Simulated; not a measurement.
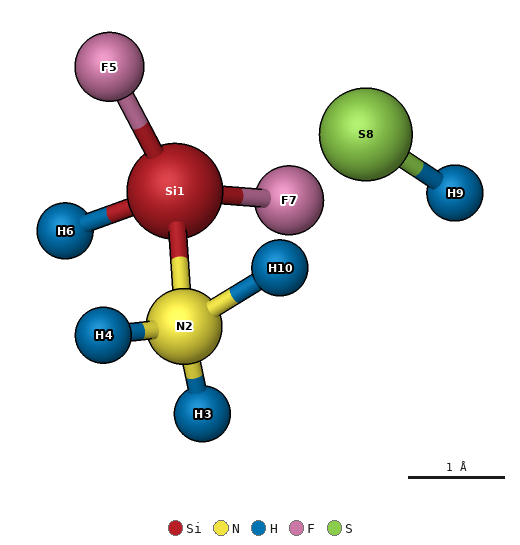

The structure as given in the input (ball-and-stick view, seen at a tilt; atoms are numbered from 1 in the order of the input).

Molecular dynamics of SiNH₅SF₂ (part 1 of 4)

The run: molecular dynamics of SiNH₅SF₂. Method and program: RKS PBE-D4/def2-SVP.

It belongs to a series of runs on one base structure; here: dynamics from the highest image of the converged band. Figures and captions count atoms from 1; the log counts them from 0 in places.

## Input file
```yaml
crystal:
  periodic: [false, false, false]
  atoms:
    - { symbol: Si, position_ang: [0.077432, -0.073694, 0.162218] }
    - { symbol: "N", position_ang: [0.08966, -0.231241, 2.017833] }
    - { symbol: H, position_ang: [-0.843983, -0.349839, 2.438057] }
    - { symbol: H, position_ang: [0.556525, 0.559736, 2.487983] }
    - { symbol: F, position_ang: [1.516001, 0.497397, -0.365283] }
    - { symbol: H, position_ang: [-0.748864, 1.16506, -0.038894] }
    - { symbol: F, position_ang: [-0.947443, -1.157784, -0.514126] }
    - { symbol: S, position_ang: [1.540799, -2.236485, 0.69778] }
    - { symbol: H, position_ang: [0.466128, -3.071549, 0.642555] }
    - { symbol: H, position_ang: [0.826143, -1.303199, 1.878878] }
basis:
  gaussian: { orbitals: def2-SVP }
hamiltonian:
  xc: pbe
  dispersion: d4
md:
  timestep: 0.5
  n_steps: 200
  ensemble: nve
  temperature: 100.0
  initial_velocities: maxwell_boltzmann
  seed: 5288
```

Run on 2 threads of AMD EPYC (Zen 5), 32 GiB of memory available, shared host.

Command:
```bash
dft run input.yaml --threads 2 --pin off --max-ram 3072MiB --backend cpu --events-out ev --progress --plain --runs-dir out
```

## The program's output
```
Engine: dft, x86_64-unknown-linux-gnu
Functional definition: PBE
  parameter kappa = 0.804
  parameter beta = 0.06672455060314922
  exchange = pbe_x(kappa = kappa, mu = beta*pi^2/3)
  correlation = pbe_c(beta = beta)
1159 factors; their error is unknown
mean field evaluation 1: about -25686.5109 eV, gradient 6.5e1 eV
mean field evaluation 2: about -25668.6228 eV, gradient 1.1e2 eV
mean field evaluation 4: about -25694.0537 eV, gradient 5.8e0 eV
mean field evaluation 8: about -25694.1656 eV, gradient 1.6e-1 eV
mean field evaluation 16: about -25694.0855 eV, gradient 4.6e-4 eV
mean field -25694.08545600 eV, -944.2402244313 hartree, gradient 2.3e-5 eV, S^2 0.000000; 0 other end points of the search recorded, 0 dependent functions left out
the calculation of the forces begins
reference -25694.08548778 eV, -944.2402255993 hartree; 30, 30 occupied and 73, 73 virtual orbitals, 1159 factors
md step     0: t =     0.00 fs  T =   100.0 K  F+E_penalty+E_count = -25694.31244464 eV  E_kin = 0.103408 eV  conserved = -25694.20903665 eV  (29 SCF iters)
these checks for a lower state are left out or cut short: starts, cluster_reference, orbital_swaps, neighbouring_geometries, increment
1159 factors; their error is unknown
mean field -25694.08277219 eV, -944.2401258031 hartree, gradient 8.8e-6 eV, S^2 0.000000; 0 other end points of the search recorded, 0 dependent functions left out
the calculation of the forces begins
reference -25694.08280395 eV, -944.2401269702 hartree; 30, 30 occupied and 73, 73 virtual orbitals, 1159 factors
md step     1: t =     0.50 fs  T =    97.5 K  F+E_penalty+E_count = -25694.30984789 eV  E_kin = 0.100847 eV  conserved = -25694.20900047 eV  (31 SCF iters)
[... from here on the SCF iterations and repeated set-up lines of each step are left out, up to the last step ...]
md step     2: t =     1.00 fs  T =    90.9 K  F+E_penalty+E_count = -25694.30282300 eV  E_kin = 0.093960 eV  conserved = -25694.20886280 eV  (31 SCF iters)
md step     3: t =     1.50 fs  T =    82.1 K  F+E_penalty+E_count = -25694.29358906 eV  E_kin = 0.084916 eV  conserved = -25694.20867333 eV  (31 SCF iters)
md step     4: t =     2.00 fs  T =    74.1 K  F+E_penalty+E_count = -25694.28511024 eV  E_kin = 0.076589 eV  conserved = -25694.20852152 eV  (31 SCF iters)
md step     5: t =     2.50 fs  T =    68.9 K  F+E_penalty+E_count = -25694.27974262 eV  E_kin = 0.071260 eV  conserved = -25694.20848234 eV  (32 SCF iters)
md step     6: t =     3.00 fs  T =    67.2 K  F+E_penalty+E_count = -25694.27809870 eV  E_kin = 0.069529 eV  conserved = -25694.20856950 eV  (32 SCF iters)
md step     7: t =     3.50 fs  T =    67.8 K  F+E_penalty+E_count = -25694.27884705 eV  E_kin = 0.070122 eV  conserved = -25694.20872508 eV  (32 SCF iters)
md step     8: t =     4.00 fs  T =    68.4 K  F+E_penalty+E_count = -25694.27957737 eV  E_kin = 0.070716 eV  conserved = -25694.20886125 eV  (32 SCF iters)
md step     9: t =     4.50 fs  T =    66.9 K  F+E_penalty+E_count = -25694.27813261 eV  E_kin = 0.069219 eV  conserved = -25694.20891404 eV  (32 SCF iters)
md step    10: t =     5.00 fs  T =    62.6 K  F+E_penalty+E_count = -25694.27361141 eV  E_kin = 0.064742 eV  conserved = -25694.20886977 eV  (32 SCF iters)
md step    11: t =     5.50 fs  T =    56.0 K  F+E_penalty+E_count = -25694.26661818 eV  E_kin = 0.057861 eV  conserved = -25694.20875733 eV  (32 SCF iters)
md step    12: t =     6.00 fs  T =    48.6 K  F+E_penalty+E_count = -25694.25884754 eV  E_kin = 0.050223 eV  conserved = -25694.20862448 eV  (32 SCF iters)
md step    13: t =     6.50 fs  T =    42.4 K  F+E_penalty+E_count = -25694.25235217 eV  E_kin = 0.043836 eV  conserved = -25694.20851619 eV  (32 SCF iters)
md step    14: t =     7.00 fs  T =    39.0 K  F+E_penalty+E_count = -25694.24882708 eV  E_kin = 0.040363 eV  conserved = -25694.20846361 eV  (24 SCF iters)
md step    15: t =     7.50 fs  T =    39.3 K  F+E_penalty+E_count = -25694.24910052 eV  E_kin = 0.040621 eV  conserved = -25694.20847997 eV  (23 SCF iters)
md step    16: t =     8.00 fs  T =    42.9 K  F+E_penalty+E_count = -25694.25290644 eV  E_kin = 0.044344 eV  conserved = -25694.20856283 eV  (32 SCF iters)
md step    17: t =     8.50 fs  T =    48.6 K  F+E_penalty+E_count = -25694.25894208 eV  E_kin = 0.050252 eV  conserved = -25694.20869026 eV  (32 SCF iters)
md step    18: t =     9.00 fs  T =    54.5 K  F+E_penalty+E_count = -25694.26521945 eV  E_kin = 0.056395 eV  conserved = -25694.20882479 eV  (29 SCF iters)
md step    19: t =     9.50 fs  T =    58.7 K  F+E_penalty+E_count = -25694.26967024 eV  E_kin = 0.060752 eV  conserved = -25694.20891857 eV  (31 SCF iters)
md step    20: t =    10.00 fs  T =    59.9 K  F+E_penalty+E_count = -25694.27089927 eV  E_kin = 0.061972 eV  conserved = -25694.20892771 eV  (31 SCF iters)
md step    21: t =    10.50 fs  T =    58.0 K  F+E_penalty+E_count = -25694.26884656 eV  E_kin = 0.060011 eV  conserved = -25694.20883599 eV  (32 SCF iters)
md step    22: t =    11.00 fs  T =    54.5 K  F+E_penalty+E_count = -25694.26500418 eV  E_kin = 0.056329 eV  conserved = -25694.20867499 eV  (32 SCF iters)
md step    23: t =    11.50 fs  T =    51.6 K  F+E_penalty+E_count = -25694.26190257 eV  E_kin = 0.053383 eV  conserved = -25694.20852003 eV  (31 SCF iters)
md step    24: t =    12.00 fs  T =    51.7 K  F+E_penalty+E_count = -25694.26194299 eV  E_kin = 0.053489 eV  conserved = -25694.20845365 eV  (32 SCF iters)
md step    25: t =    12.50 fs  T =    55.7 K  F+E_penalty+E_count = -25694.26614620 eV  E_kin = 0.057633 eV  conserved = -25694.20851363 eV  (31 SCF iters)
md step    26: t =    13.00 fs  T =    62.8 K  F+E_penalty+E_count = -25694.27359009 eV  E_kin = 0.064924 eV  conserved = -25694.20866625 eV  (31 SCF iters)
md step    27: t =    13.50 fs  T =    70.7 K  F+E_penalty+E_count = -25694.28191307 eV  E_kin = 0.073082 eV  conserved = -25694.20883064 eV  (31 SCF iters)
md step    28: t =    14.00 fs  T =    77.0 K  F+E_penalty+E_count = -25694.28853343 eV  E_kin = 0.079603 eV  conserved = -25694.20893068 eV  (31 SCF iters)
md step    29: t =    14.50 fs  T =    80.2 K  F+E_penalty+E_count = -25694.29182447 eV  E_kin = 0.082892 eV  conserved = -25694.20893243 eV  (31 SCF iters)
md step    30: t =    15.00 fs  T =    80.1 K  F+E_penalty+E_count = -25694.29167095 eV  E_kin = 0.082823 eV  conserved = -25694.20884817 eV  (31 SCF iters)
md step    31: t =    15.50 fs  T =    77.9 K  F+E_penalty+E_count = -25694.28931627 eV  E_kin = 0.080598 eV  conserved = -25694.20871826 eV  (32 SCF iters)
md step    32: t =    16.00 fs  T =    75.6 K  F+E_penalty+E_count = -25694.28675988 eV  E_kin = 0.078172 eV  conserved = -25694.20858827 eV  (31 SCF iters)
md step    33: t =    16.50 fs  T =    75.0 K  F+E_penalty+E_count = -25694.28603941 eV  E_kin = 0.077545 eV  conserved = -25694.20849463 eV  (30 SCF iters)
md step    34: t =    17.00 fs  T =    77.5 K  F+E_penalty+E_count = -25694.28863057 eV  E_kin = 0.080169 eV  conserved = -25694.20846150 eV  (30 SCF iters)
md step    35: t =    17.50 fs  T =    83.7 K  F+E_penalty+E_count = -25694.29506312 eV  E_kin = 0.086568 eV  conserved = -25694.20849540 eV  (30 SCF iters)
md step    36: t =    18.00 fs  T =    93.0 K  F+E_penalty+E_count = -25694.30480520 eV  E_kin = 0.096217 eV  conserved = -25694.20858832 eV  (31 SCF iters)
md step    37: t =    18.50 fs  T =   104.2 K  F+E_penalty+E_count = -25694.31641482 eV  E_kin = 0.107702 eV  conserved = -25694.20871300 eV  (29 SCF iters)
md step    38: t =    19.00 fs  T =   115.2 K  F+E_penalty+E_count = -25694.32797540 eV  E_kin = 0.119146 eV  conserved = -25694.20882926 eV  (30 SCF iters)
md step    39: t =    19.50 fs  T =   124.6 K  F+E_penalty+E_count = -25694.33774773 eV  E_kin = 0.128857 eV  conserved = -25694.20889067 eV  (31 SCF iters)
md step    40: t =    20.00 fs  T =   131.5 K  F+E_penalty+E_count = -25694.34488361 eV  E_kin = 0.136018 eV  conserved = -25694.20886595 eV  (31 SCF iters)
md step    41: t =    20.50 fs  T =   136.5 K  F+E_penalty+E_count = -25694.34988591 eV  E_kin = 0.141125 eV  conserved = -25694.20876129 eV  (31 SCF iters)
md step    42: t =    21.00 fs  T =   141.0 K  F+E_penalty+E_count = -25694.35447357 eV  E_kin = 0.145842 eV  conserved = -25694.20863158 eV  (30 SCF iters)
md step    43: t =    21.50 fs  T =   147.1 K  F+E_penalty+E_count = -25694.36071937 eV  E_kin = 0.152160 eV  conserved = -25694.20855938 eV  (30 SCF iters)
md step    44: t =    22.00 fs  T =   155.9 K  F+E_penalty+E_count = -25694.36980216 eV  E_kin = 0.161199 eV  conserved = -25694.20860365 eV  (30 SCF iters)
md step    45: t =    22.50 fs  T =   166.7 K  F+E_penalty+E_count = -25694.38112113 eV  E_kin = 0.172363 eV  conserved = -25694.20875856 eV  (30 SCF iters)
md step    46: t =    23.00 fs  T =   177.4 K  F+E_penalty+E_count = -25694.39239343 eV  E_kin = 0.183442 eV  conserved = -25694.20895189 eV  (31 SCF iters)
md step    47: t =    23.50 fs  T =   185.3 K  F+E_penalty+E_count = -25694.40072752 eV  E_kin = 0.191634 eV  conserved = -25694.20909369 eV  (31 SCF iters)
md step    48: t =    24.00 fs  T =   188.5 K  F+E_penalty+E_count = -25694.40400304 eV  E_kin = 0.194880 eV  conserved = -25694.20912261 eV  (31 SCF iters)
md step    49: t =    24.50 fs  T =   186.4 K  F+E_penalty+E_count = -25694.40181903 eV  E_kin = 0.192789 eV  conserved = -25694.20902953 eV  (31 SCF iters)
md step    50: t =    25.00 fs  T =   180.6 K  F+E_penalty+E_count = -25694.39564979 eV  E_kin = 0.186799 eV  conserved = -25694.20885123 eV  (31 SCF iters)
md step    51: t =    25.50 fs  T =   173.7 K  F+E_penalty+E_count = -25694.38830278 eV  E_kin = 0.179657 eV  conserved = -25694.20864577 eV  (31 SCF iters)
md step    52: t =    26.00 fs  T =   168.8 K  F+E_penalty+E_count = -25694.38300862 eV  E_kin = 0.174534 eV  conserved = -25694.20847456 eV  (30 SCF iters)
md step    53: t =    26.50 fs  T =   168.3 K  F+E_penalty+E_count = -25694.38245451 eV  E_kin = 0.174068 eV  conserved = -25694.20838674 eV  (30 SCF iters)
md step    54: t =    27.00 fs  T =   173.7 K  F+E_penalty+E_count = -25694.38800948 eV  E_kin = 0.179601 eV  conserved = -25694.20840878 eV  (29 SCF iters)
md step    55: t =    27.50 fs  T =   184.5 K  F+E_penalty+E_count = -25694.39931517 eV  E_kin = 0.190778 eV  conserved = -25694.20853721 eV  (30 SCF iters)
md step    56: t =    28.00 fs  T =   198.8 K  F+E_penalty+E_count = -25694.41435324 eV  E_kin = 0.205616 eV  conserved = -25694.20873717 eV  (30 SCF iters)
md step    57: t =    28.50 fs  T =   213.8 K  F+E_penalty+E_count = -25694.43000832 eV  E_kin = 0.221060 eV  conserved = -25694.20894819 eV  (29 SCF iters)
md step    58: t =    29.00 fs  T =   226.2 K  F+E_penalty+E_count = -25694.44302216 eV  E_kin = 0.233922 eV  conserved = -25694.20910000 eV  (30 SCF iters)
md step    59: t =    29.50 fs  T =   234.0 K  F+E_penalty+E_count = -25694.45108445 eV  E_kin = 0.241948 eV  conserved = -25694.20913694 eV  (30 SCF iters)
md step    60: t =    30.00 fs  T =   236.6 K  F+E_penalty+E_count = -25694.45367636 eV  E_kin = 0.244631 eV  conserved = -25694.20904510 eV  (30 SCF iters)
md step    61: t =    30.50 fs  T =   235.4 K  F+E_penalty+E_count = -25694.45225733 eV  E_kin = 0.243390 eV  conserved = -25694.20886722 eV  (30 SCF iters)
md step    62: t =    31.00 fs  T =   233.0 K  F+E_penalty+E_count = -25694.44959067 eV  E_kin = 0.240903 eV  conserved = -25694.20868758 eV  (30 SCF iters)
md step    63: t =    31.50 fs  T =   232.0 K  F+E_penalty+E_count = -25694.44845531 eV  E_kin = 0.239869 eV  conserved = -25694.20858644 eV  (30 SCF iters)
md step    64: t =    32.00 fs  T =   233.9 K  F+E_penalty+E_count = -25694.45043364 eV  E_kin = 0.241841 eV  conserved = -25694.20859231 eV  (29 SCF iters)
md step    65: t =    32.50 fs  T =   238.7 K  F+E_penalty+E_count = -25694.45547742 eV  E_kin = 0.246809 eV  conserved = -25694.20866855 eV  (30 SCF iters)
md step    66: t =    33.00 fs  T =   245.3 K  F+E_penalty+E_count = -25694.46242900 eV  E_kin = 0.253680 eV  conserved = -25694.20874924 eV  (29 SCF iters)
md step    67: t =    33.50 fs  T =   252.6 K  F+E_penalty+E_count = -25694.47001407 eV  E_kin = 0.261230 eV  conserved = -25694.20878377 eV  (29 SCF iters)
md step    68: t =    34.00 fs  T =   260.0 K  F+E_penalty+E_count = -25694.47763167 eV  E_kin = 0.268871 eV  conserved = -25694.20876060 eV  (31 SCF iters)
md step    69: t =    34.50 fs  T =   267.7 K  F+E_penalty+E_count = -25694.48556325 eV  E_kin = 0.276861 eV  conserved = -25694.20870238 eV  (30 SCF iters)
md step    70: t =    35.00 fs  T =   276.6 K  F+E_penalty+E_count = -25694.49465406 eV  E_kin = 0.286008 eV  conserved = -25694.20864606 eV  (30 SCF iters)
md step    71: t =    35.50 fs  T =   287.3 K  F+E_penalty+E_count = -25694.50575305 eV  E_kin = 0.297128 eV  conserved = -25694.20862505 eV  (31 SCF iters, 3 dispersion substeps)
md step    72: t =    36.00 fs  T =   300.3 K  F+E_penalty+E_count = -25694.51918979 eV  E_kin = 0.310531 eV  conserved = -25694.20865878 eV  (29 SCF iters, 3 dispersion substeps)
md step    73: t =    36.50 fs  T =   315.0 K  F+E_penalty+E_count = -25694.53446137 eV  E_kin = 0.325713 eV  conserved = -25694.20874870 eV  (29 SCF iters, 3 dispersion substeps)
md step    74: t =    37.00 fs  T =   330.1 K  F+E_penalty+E_count = -25694.55020600 eV  E_kin = 0.341329 eV  conserved = -25694.20887712 eV  (29 SCF iters, 3 dispersion substeps)
md step    75: t =    37.50 fs  T =   343.8 K  F+E_penalty+E_count = -25694.56448183 eV  E_kin = 0.355473 eV  conserved = -25694.20900910 eV  (30 SCF iters, 3 dispersion substeps)
md step    76: t =    38.00 fs  T =   354.1 K  F+E_penalty+E_count = -25694.57531730 eV  E_kin = 0.366219 eV  conserved = -25694.20909791 eV  (30 SCF iters, 3 dispersion substeps)
md step    77: t =    38.50 fs  T =   360.1 K  F+E_penalty+E_count = -25694.58143157 eV  E_kin = 0.372331 eV  conserved = -25694.20910088 eV  (29 SCF iters, 3 dispersion substeps)
md step    78: t =    39.00 fs  T =   361.6 K  F+E_penalty+E_count = -25694.58290562 eV  E_kin = 0.373912 eV  conserved = -25694.20899348 eV  (31 SCF iters, 3 dispersion substeps)
md step    79: t =    39.50 fs  T =   360.4 K  F+E_penalty+E_count = -25694.58152359 eV  E_kin = 0.372730 eV  conserved = -25694.20879324 eV  (31 SCF iters, 3 dispersion substeps)
md step    80: t =    40.00 fs  T =   359.7 K  F+E_penalty+E_count = -25694.58047531 eV  E_kin = 0.371910 eV  conserved = -25694.20856539 eV  (30 SCF iters, 3 dispersion substeps)
md step    81: t =    40.50 fs  T =   362.6 K  F+E_penalty+E_count = -25694.58333042 eV  E_kin = 0.374925 eV  conserved = -25694.20840550 eV  (30 SCF iters, 3 dispersion substeps)
md step    82: t =    41.00 fs  T =   371.5 K  F+E_penalty+E_count = -25694.59257307 eV  E_kin = 0.384179 eV  conserved = -25694.20839406 eV  (30 SCF iters, 3 dispersion substeps)
md step    83: t =    41.50 fs  T =   386.7 K  F+E_penalty+E_count = -25694.60838217 eV  E_kin = 0.399834 eV  conserved = -25694.20854857 eV  (29 SCF iters, 3 dispersion substeps)
md step    84: t =    42.00 fs  T =   405.7 K  F+E_penalty+E_count = -25694.62837198 eV  E_kin = 0.419565 eV  conserved = -25694.20880662 eV  (30 SCF iters, 3 dispersion substeps)
md step    85: t =    42.50 fs  T =   425.0 K  F+E_penalty+E_count = -25694.64852312 eV  E_kin = 0.439462 eV  conserved = -25694.20906161 eV  (29 SCF iters, 3 dispersion substeps)
md step    86: t =    43.00 fs  T =   440.6 K  F+E_penalty+E_count = -25694.66480729 eV  E_kin = 0.455588 eV  conserved = -25694.20921922 eV  (29 SCF iters, 3 dispersion substeps)
md step    87: t =    43.50 fs  T =   450.1 K  F+E_penalty+E_count = -25694.67465883 eV  E_kin = 0.465423 eV  conserved = -25694.20923610 eV  (30 SCF iters, 3 dispersion substeps)
md step    88: t =    44.00 fs  T =   453.1 K  F+E_penalty+E_count = -25694.67768033 eV  E_kin = 0.468554 eV  conserved = -25694.20912611 eV  (29 SCF iters, 3 dispersion substeps)
md step    89: t =    44.50 fs  T =   451.2 K  F+E_penalty+E_count = -25694.67548174 eV  E_kin = 0.466544 eV  conserved = -25694.20893770 eV  (30 SCF iters, 3 dispersion substeps)
md step    90: t =    45.00 fs  T =   447.0 K  F+E_penalty+E_count = -25694.67095100 eV  E_kin = 0.462221 eV  conserved = -25694.20872987 eV  (29 SCF iters, 3 dispersion substeps)
md step    91: t =    45.50 fs  T =   443.7 K  F+E_penalty+E_count = -25694.66732933 eV  E_kin = 0.458774 eV  conserved = -25694.20855527 eV  (30 SCF iters, 3 dispersion substeps)
md step    92: t =    46.00 fs  T =   443.8 K  F+E_penalty+E_count = -25694.66736510 eV  E_kin = 0.458913 eV  conserved = -25694.20845212 eV  (29 SCF iters, 3 dispersion substeps)
md step    93: t =    46.50 fs  T =   448.9 K  F+E_penalty+E_count = -25694.67268988 eV  E_kin = 0.464249 eV  conserved = -25694.20844088 eV  (30 SCF iters, 3 dispersion substeps)
md step    94: t =    47.00 fs  T =   459.3 K  F+E_penalty+E_count = -25694.68348464 eV  E_kin = 0.474962 eV  conserved = -25694.20852285 eV  (29 SCF iters, 3 dispersion substeps)
md step    95: t =    47.50 fs  T =   473.7 K  F+E_penalty+E_count = -25694.69847347 eV  E_kin = 0.489798 eV  conserved = -25694.20867535 eV  (30 SCF iters, 3 dispersion substeps)
md step    96: t =    48.00 fs  T =   489.7 K  F+E_penalty+E_count = -25694.71528027 eV  E_kin = 0.506423 eV  conserved = -25694.20885702 eV  (29 SCF iters, 3 dispersion substeps)
md step    97: t =    48.50 fs  T =   504.9 K  F+E_penalty+E_count = -25694.73110516 eV  E_kin = 0.522092 eV  conserved = -25694.20901273 eV  (28 SCF iters, 3 dispersion substeps)
md step    98: t =    49.00 fs  T =   516.9 K  F+E_penalty+E_count = -25694.74358979 eV  E_kin = 0.534497 eV  conserved = -25694.20909279 eV  (30 SCF iters, 3 dispersion substeps)
md step    99: t =    49.50 fs  T =   524.6 K  F+E_penalty+E_count = -25694.75157824 eV  E_kin = 0.542502 eV  conserved = -25694.20907588 eV  (30 SCF iters, 3 dispersion substeps)
md step   100: t =    50.00 fs  T =   528.4 K  F+E_penalty+E_count = -25694.75542651 eV  E_kin = 0.546443 eV  conserved = -25694.20898323 eV  (30 SCF iters, 3 dispersion substeps)
md step   101: t =    50.50 fs  T =   529.7 K  F+E_penalty+E_count = -25694.75666710 eV  E_kin = 0.547801 eV  conserved = -25694.20886572 eV  (29 SCF iters, 3 dispersion substeps)
md step   102: t =    51.00 fs  T =   530.4 K  F+E_penalty+E_count = -25694.75721824 eV  E_kin = 0.548445 eV  conserved = -25694.20877314 eV  (30 SCF iters, 3 dispersion substeps)
md step   103: t =    51.50 fs  T =   531.8 K  F+E_penalty+E_count = -25694.75862349 eV  E_kin = 0.549901 eV  conserved = -25694.20872296 eV  (29 SCF iters, 3 dispersion substeps)
md step   104: t =    52.00 fs  T =   534.8 K  F+E_penalty+E_count = -25694.76174543 eV  E_kin = 0.553040 eV  conserved = -25694.20870574 eV  (29 SCF iters, 3 dispersion substeps)
```

The PBE-D4/def2-SVP dynamics run behind this (10 atoms in its input) took 3 min of wall time on 2 threads of AMD EPYC 9R45 (Zen 5). The machine was shared, and the program was a development build.
